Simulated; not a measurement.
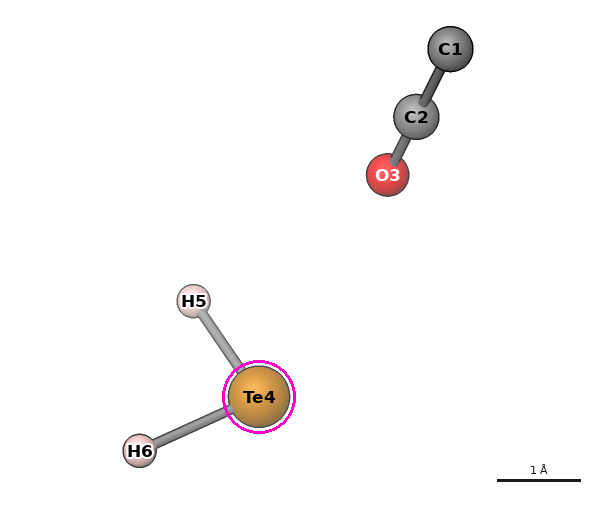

Orthographic view. Atoms fade into the background with distance from the viewer. The geometry was computed by an optimisation with PBE0-D4/def2-TZVP. No frequency run is at hand to confirm it as a minimum.

> Which atoms are bonded to the circled atom?

The circled atom is Te4; it is bonded to H5, H6.

> Which atom is nearest the viewer?

C1, 1.6 Å in front of the mean position.

> Which two atoms are farthest apart in space?

C1 and H6, 6.37 Å.

> Of C2 and O3, which is nearer the viewer?

C2; the bond to O3 points away from the viewer, so it looks shorter than its 1.17 Å.

Cost: the PBE0-D4/def2-TZVP run behind this (6 atoms in its input) took 7.4 min on 2 threads of Intel Xeon Platinum 8259CL. The host was shared, so the time is rough. The program was a development build.
